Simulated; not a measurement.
Run report: C₃H₈Ga, geometry relaxation (part 3 of 3)

C₃H₈Ga, multiplicity 2; UKS PBE0-D4/def2-TZVP.

Geometry of the input (Å):
```
C  -0.8490  -1.7591  1.4139
Ga -0.6595  -0.0028  0.5356
C  -1.4968  0.1866  -1.2559
C  -0.2835  1.5885  1.6481
H  -0.5262  -1.9688  2.4335
H  -1.3701  -2.6057  0.9670
H  -1.0837  1.0246  -1.8236
H  -1.3981  -0.7201  -1.8591
H  -2.5679  0.3780  -1.1400
H  0.1527  2.3977  1.0566
H  -1.2054  1.9731  2.0938
H  0.4043  1.3517  2.4630
```

## Trajectory as extended XYZ, continued
```
12
Properties=species:S:1:pos:R:3:forces:R:3 step=24 energy=-55608.51834
C    -0.7737   -1.7684    1.4006    0.0038   0.0099   0.0088
Ga   -0.8836    0.0047    0.6053    0.0007   0.0014  -0.0007
C    -1.5686    0.2006   -1.2337   -0.0032   0.0040  -0.0092
C    -0.3329    1.5765    1.6615    0.0026   0.0107   0.0045
H    -0.4123   -1.9535    2.4104   -0.0005   0.0005  -0.0017
H    -1.0669   -2.6793    0.8830   -0.0031  -0.0104  -0.0066
H    -0.9147    0.8451   -1.8274   -0.0087  -0.0093   0.0064
H    -1.6698   -0.7590   -1.7437    0.0007   0.0109   0.0050
H    -2.5531    0.6791   -1.2151    0.0111  -0.0053  -0.0006
H     0.3293    2.2243    1.0807   -0.0088  -0.0090   0.0102
H    -1.2112    2.1752    1.9241    0.0115  -0.0077  -0.0040
H     0.1744    1.2983    2.5871   -0.0063   0.0043  -0.0121
12
Properties=species:S:1:pos:R:3:forces:R:3 step=25 energy=-55608.51838
C    -0.7683   -1.7693    1.3989   -0.0001  -0.0089  -0.0034
Ga   -0.8834    0.0042    0.6054   -0.0019   0.0006  -0.0010
C    -1.5714    0.2009   -1.2323   -0.0076   0.0050  -0.0056
C    -0.3353    1.5764    1.6621   -0.0024   0.0084   0.0034
H    -0.4078   -1.9539    2.4092   -0.0007  -0.0012  -0.0014
H    -1.0563   -2.6815    0.8792    0.0024   0.0095   0.0058
H    -0.9102    0.8339   -1.8302   -0.0055  -0.0050   0.0032
H    -1.6868   -0.7590   -1.7384    0.0011   0.0066   0.0039
H    -2.5490    0.6933   -1.2134    0.0130  -0.0056  -0.0005
H     0.3384    2.2171    1.0867   -0.0048  -0.0048   0.0049
H    -1.2123    2.1824    1.9112    0.0098  -0.0063  -0.0032
H     0.1593    1.2991    2.5945   -0.0032   0.0017  -0.0059
12
Properties=species:S:1:pos:R:3:forces:R:3 step=26 energy=-55608.51841
C    -0.7617   -1.7704    1.3968   -0.0069  -0.0175  -0.0081
Ga   -0.8844    0.0038    0.6060    0.0029  -0.0011  -0.0031
C    -1.5742    0.2013   -1.2309   -0.0131   0.0061  -0.0049
C    -0.3381    1.5765    1.6629   -0.0066   0.0094   0.0047
H    -0.4009   -1.9548    2.4069    0.0006  -0.0020  -0.0012
H    -1.0473   -2.6832    0.8761    0.0064   0.0191   0.0112
H    -0.9050    0.8218   -1.8330   -0.0052  -0.0044   0.0033
H    -1.7042   -0.7591   -1.7326    0.0016   0.0071   0.0046
H    -2.5445    0.7083   -1.2124    0.0159  -0.0071  -0.0018
H     0.3477    2.2091    1.0930   -0.0045  -0.0045   0.0035
H    -1.2135    2.1905    1.8978    0.0118  -0.0063  -0.0027
H     0.1430    1.2998    2.6025   -0.0030   0.0013  -0.0054
12
Properties=species:S:1:pos:R:3:forces:R:3 step=27 energy=-55608.51843
C    -0.7554   -1.7714    1.3950   -0.0016  -0.0176  -0.0142
Ga   -0.8844    0.0033    0.6060   -0.0003  -0.0025   0.0002
C    -1.5774    0.2019   -1.2294   -0.0164   0.0027  -0.0116
C    -0.3416    1.5764    1.6638   -0.0049   0.0137   0.0108
H    -0.3906   -1.9562    2.4035   -0.0011  -0.0012   0.0008
H    -1.0374   -2.6846    0.8729    0.0043   0.0194   0.0122
H    -0.8991    0.8072   -1.8373   -0.0089  -0.0076   0.0067
H    -1.7253   -0.7591   -1.7253    0.0032   0.0148   0.0068
H    -2.5386    0.7262   -1.2109    0.0214  -0.0100  -0.0025
H     0.3590    2.1999    1.1012   -0.0079  -0.0068   0.0062
H    -1.2151    2.1996    1.8812    0.0178  -0.0092  -0.0034
H     0.1227    1.3005    2.6122   -0.0056   0.0043  -0.0119
12
Properties=species:S:1:pos:R:3:forces:R:3 step=28 energy=-55608.51841 accepted=F
C    -0.7464   -1.7725    1.3916   -0.0212  -0.0108  -0.0037
Ga   -0.8839    0.0030    0.6060    0.0070  -0.0048  -0.0016
C    -1.5796    0.2021   -1.2284   -0.0188   0.0019  -0.0150
C    -0.3441    1.5766    1.6646   -0.0051   0.0164   0.0145
H    -0.3851   -1.9573    2.4014    0.0066  -0.0012  -0.0021
H    -1.0339   -2.6850    0.8716    0.0107   0.0140   0.0061
H    -0.8955    0.7971   -1.8401   -0.0113  -0.0096   0.0089
H    -1.7393   -0.7593   -1.7202    0.0046   0.0192   0.0086
H    -2.5345    0.7378   -1.2100    0.0237  -0.0112  -0.0033
H     0.3662    2.1939    1.1072   -0.0104  -0.0088   0.0082
H    -1.2161    2.2059    1.8704    0.0214  -0.0110  -0.0039
H     0.1090    1.3013    2.6188   -0.0071   0.0058  -0.0168
12
Properties=species:S:1:pos:R:3:forces:R:3 step=29 energy=-55608.51848
C    -0.7525   -1.7718    1.3936    0.0006  -0.0017  -0.0021
Ga   -0.8852    0.0034    0.6065    0.0012  -0.0021   0.0000
C    -1.5786    0.2019   -1.2289   -0.0073   0.0008  -0.0040
C    -0.3431    1.5767    1.6645   -0.0030   0.0053   0.0052
H    -0.3857   -1.9573    2.4013   -0.0002  -0.0001   0.0002
H    -1.0361   -2.6842    0.8723    0.0002   0.0026   0.0014
H    -0.8972    0.8018   -1.8382   -0.0025  -0.0027   0.0023
H    -1.7317   -0.7591   -1.7226    0.0019   0.0048   0.0025
H    -2.5362    0.7315   -1.2116    0.0069  -0.0025  -0.0010
H     0.3622    2.1964    1.1041   -0.0024  -0.0028   0.0020
H    -1.2149    2.2034    1.8765    0.0063  -0.0029  -0.0016
H     0.1159    1.3011    2.6153   -0.0016   0.0013  -0.0048
12
Properties=species:S:1:pos:R:3:forces:R:3 step=30 energy=-55608.51851
C    -0.7458   -1.7729    1.3910    0.0015   0.0068   0.0040
Ga   -0.8862    0.0032    0.6071    0.0012  -0.0022   0.0006
C    -1.5817    0.2021   -1.2274   -0.0034   0.0010  -0.0040
C    -0.3466    1.5770    1.6657   -0.0006   0.0047   0.0037
H    -0.3759   -1.9589    2.3975    0.0003   0.0006  -0.0003
H    -1.0291   -2.6849    0.8696   -0.0016  -0.0060  -0.0042
H    -0.8920    0.7883   -1.8408   -0.0029  -0.0032   0.0025
H    -1.7494   -0.7591   -1.7159    0.0014   0.0043   0.0019
H    -2.5308    0.7465   -1.2117    0.0040  -0.0016  -0.0007
H     0.3714    2.1877    1.1114   -0.0031  -0.0033   0.0032
H    -1.2153    2.2125    1.8631    0.0050  -0.0028  -0.0014
H     0.0982    1.3022    2.6234   -0.0016   0.0017  -0.0053
12
Properties=species:S:1:pos:R:3:forces:R:3 step=31 energy=-55608.51852
C    -0.7369   -1.7742    1.3877    0.0034   0.0147   0.0096
Ga   -0.8880    0.0029    0.6081    0.0008  -0.0023   0.0013
C    -1.5862    0.2024   -1.2253   -0.0016   0.0046  -0.0101
C    -0.3514    1.5774    1.6674    0.0030   0.0110   0.0040
H    -0.3626   -1.9611    2.3924    0.0000   0.0013  -0.0012
H    -1.0184   -2.6860    0.8654   -0.0037  -0.0136  -0.0090
H    -0.8849    0.7695   -1.8444   -0.0099  -0.0086   0.0071
H    -1.7739   -0.7589   -1.7066    0.0016   0.0107   0.0038
H    -2.5234    0.7673   -1.2122    0.0093  -0.0061  -0.0012
H     0.3842    2.1753    1.1213   -0.0101  -0.0084   0.0100
H    -1.2156    2.2252    1.8445    0.0117  -0.0082  -0.0021
H     0.0739    1.3038    2.6346   -0.0046   0.0049  -0.0123
12
Properties=species:S:1:pos:R:3:forces:R:3 step=32 energy=-55608.51854
C    -0.7380   -1.7740    1.3881    0.0032   0.0124   0.0079
Ga   -0.8878    0.0029    0.6080    0.0006  -0.0016   0.0011
C    -1.5857    0.2024   -1.2256    0.0001   0.0028  -0.0054
C    -0.3508    1.5774    1.6672    0.0020   0.0060   0.0019
H    -0.3643   -1.9607    2.3931   -0.0001   0.0011  -0.0009
H    -1.0194   -2.6859    0.8657   -0.0032  -0.0116  -0.0075
H    -0.8859    0.7715   -1.8440   -0.0053  -0.0051   0.0040
H    -1.7711   -0.7589   -1.7076    0.0008   0.0054   0.0018
H    -2.5242    0.7648   -1.2123    0.0040  -0.0027  -0.0004
H     0.3827    2.1767    1.1203   -0.0056  -0.0050   0.0060
H    -1.2153    2.2238    1.8467    0.0059  -0.0044  -0.0014
H     0.0767    1.3036    2.6332   -0.0024   0.0027  -0.0070
12
Properties=species:S:1:pos:R:3:forces:R:3 step=33 energy=-55608.51855
C    -0.7359   -1.7742    1.3874    0.0019   0.0078   0.0047
Ga   -0.8882    0.0029    0.6082    0.0002  -0.0005   0.0007
C    -1.5868    0.2025   -1.2251    0.0019   0.0014  -0.0011
C    -0.3519    1.5774    1.6676    0.0012   0.0013  -0.0006
H    -0.3619   -1.9609    2.3922   -0.0001   0.0007  -0.0007
H    -1.0160   -2.6863    0.8643   -0.0019  -0.0072  -0.0045
H    -0.8845    0.7668   -1.8449   -0.0013  -0.0018   0.0011
H    -1.7771   -0.7585   -1.7053   -0.0002   0.0005  -0.0001
H    -2.5222    0.7697   -1.2126   -0.0005   0.0000   0.0003
H     0.3856    2.1736    1.1231   -0.0015  -0.0017   0.0022
H    -1.2150    2.2266    1.8423    0.0005  -0.0010  -0.0006
H     0.0709    1.3041    2.6356   -0.0003   0.0006  -0.0016
12
Properties=species:S:1:pos:R:3:forces:R:3 step=34 energy=-55608.51856
C    -0.7304   -1.7749    1.3854    0.0065   0.0032  -0.0003
Ga   -0.8892    0.0027    0.6088   -0.0034   0.0005   0.0017
C    -1.5902    0.2028   -1.2237    0.0028   0.0013  -0.0021
C    -0.3552    1.5776    1.6688    0.0024   0.0016  -0.0013
H    -0.3530   -1.9619    2.3889   -0.0020   0.0006   0.0004
H    -1.0061   -2.6875    0.8605   -0.0028  -0.0032  -0.0011
H    -0.8799    0.7522   -1.8479   -0.0025  -0.0022   0.0015
H    -1.7959   -0.7578   -1.6983   -0.0002   0.0018   0.0004
H    -2.5163    0.7851   -1.2129    0.0010  -0.0011   0.0005
H     0.3951    2.1644    1.1314   -0.0022  -0.0017   0.0028
H    -1.2146    2.2355    1.8284    0.0013  -0.0017  -0.0005
H     0.0527    1.3053    2.6434   -0.0009   0.0008  -0.0020
12
Properties=species:S:1:pos:R:3:forces:R:3 step=35 energy=-55608.49872 accepted=F
C    -0.6539   -1.7829    1.3575   -0.0783  -0.0210  -0.0233
Ga   -0.8980    0.0008    0.6134    0.0226  -0.0255   0.0006
C    -1.6233    0.2060   -1.2097   -0.1302   0.1093  -0.3201
C    -0.3875    1.5793    1.6803    0.0656   0.3278   0.1318
H    -0.2787   -1.9694    2.3618    0.0223  -0.0029  -0.0069
H    -0.9184   -2.6978    0.8269    0.0357   0.0510   0.0244
H    -0.8369    0.6115   -1.8773   -0.3461  -0.1684   0.2381
H    -1.9786   -0.7502   -1.6304    0.1235   0.3796   0.1246
H    -2.4587    0.9337   -1.2149    0.3537  -0.3225  -0.0380
H     0.4862    2.0753    1.2127   -0.3497  -0.1725   0.2192
H    -1.2108    2.3201    1.6935    0.3711  -0.2891   0.0231
H    -0.1244    1.3172    2.7190   -0.0902   0.1342  -0.3735
12
Properties=species:S:1:pos:R:3:forces:R:3 step=36 energy=-55608.51854 accepted=F
C    -0.7282   -1.7748    1.3844   -0.0100  -0.0041   0.0041
Ga   -0.8910    0.0029    0.6094    0.0170  -0.0014  -0.0076
C    -1.5900    0.2028   -1.2236   -0.0090  -0.0002   0.0020
C    -0.3550    1.5775    1.6686   -0.0070   0.0009   0.0046
H    -0.3536   -1.9613    2.3890    0.0027  -0.0001  -0.0001
H    -1.0062   -2.6876    0.8608    0.0029   0.0022  -0.0004
H    -0.8797    0.7518   -1.8480    0.0016   0.0007   0.0015
H    -1.7964   -0.7577   -1.6982    0.0003   0.0011   0.0009
H    -2.5160    0.7854   -1.2125    0.0005  -0.0002  -0.0035
H     0.3956    2.1641    1.1318   -0.0003  -0.0015  -0.0020
H    -1.2146    2.2352    1.8277    0.0023   0.0023   0.0016
H     0.0522    1.3052    2.6435   -0.0008   0.0002  -0.0012
12
Properties=species:S:1:pos:R:3:forces:R:3 step=37 energy=-55608.51857
C    -0.7293   -1.7750    1.3850    0.0013   0.0005   0.0000
Ga   -0.8893    0.0027    0.6088   -0.0002   0.0000   0.0001
C    -1.5903    0.2029   -1.2236    0.0003   0.0001  -0.0005
C    -0.3553    1.5776    1.6688    0.0004   0.0002  -0.0002
H    -0.3530   -1.9616    2.3890   -0.0004   0.0001   0.0001
H    -1.0058   -2.6876    0.8605   -0.0005  -0.0004  -0.0002
H    -0.8798    0.7515   -1.8481   -0.0006  -0.0003   0.0004
H    -1.7969   -0.7576   -1.6980   -0.0001   0.0002   0.0002
H    -2.5160    0.7858   -1.2127    0.0003   0.0000   0.0001
H     0.3957    2.1639    1.1320   -0.0005  -0.0003   0.0004
H    -1.2146    2.2358    1.8275    0.0003  -0.0003  -0.0002
H     0.0516    1.3053    2.6438   -0.0004   0.0000  -0.0002
```

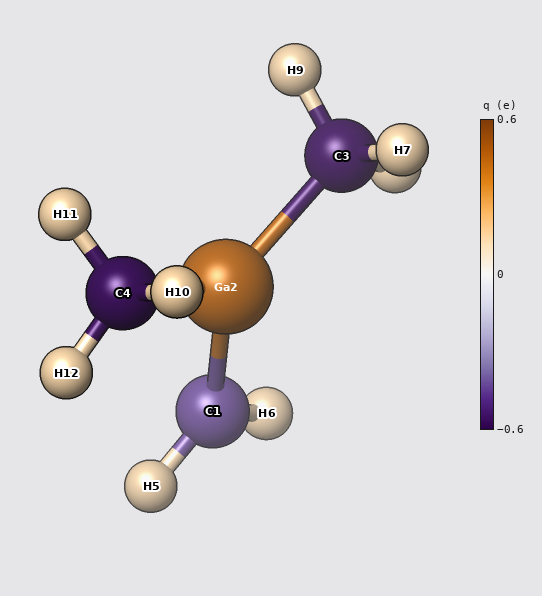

*Mulliken charges, as the colour of each atom (ball-and-stick view, seen at a tilt; atoms are numbered from 1 in the order of the input; Mulliken charges depend strongly on the basis).*

By element: C −0.57 to −0.44, Ga +0.47 and H +0.14 e.

## Results in brief

```tsv
quantity	value
outcome	converged
total energy	−55608.5186 eV
mean-field energy	−55608.3399 eV
dispersion energy	−0.1787 eV
⟨S²⟩	0.754
SCF solution under orbital rotations	stable
largest force (length of the vector) at the end	0.001 eV/Å
dipole moment	0.09 D
wall time	84 s (CPU time 1.8 min)
peak memory	0.9 GiB
```

Hardware: one NVIDIA H100 GPU, with 4 threads of AMD EPYC 7R13. The host and GPU were shared with other jobs. The program was a development build.
